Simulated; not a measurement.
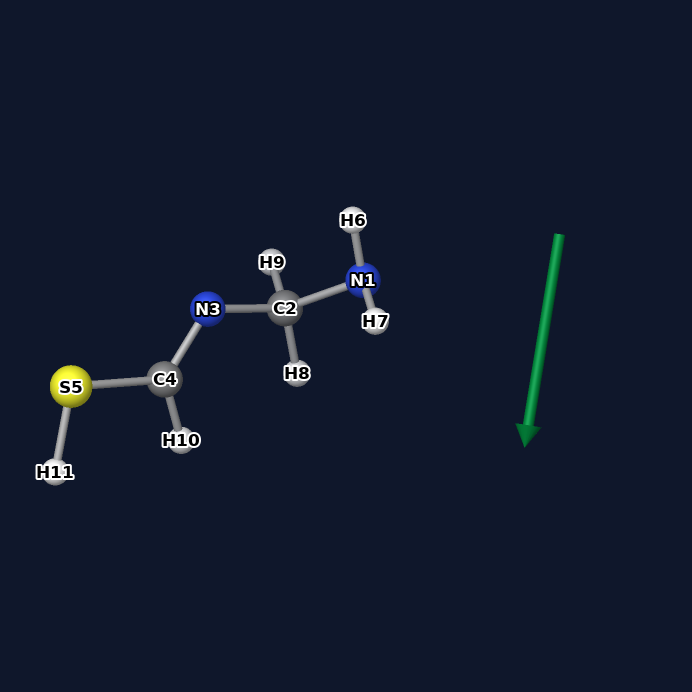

The arrow beside the molecule shows the direction of the dipole moment, from the negative to the positive end (its length means nothing). The geometry was computed by an optimisation with PBE-D4/def2-SVP. No frequency run is at hand to confirm it as a minimum. Method: RKS PBE-D4/def2-SVP.

**Estimate the dipole moment.**

1.88 D; it points from the side of H6 to the side of H11 (the outermost atoms at the two ends).

Timing: a run of the calculation behind this (11 atoms in its input) took 17 s of wall time on 4 threads of Arm Neoverse V2. The host was shared, so the time is rough. The program was a development build.
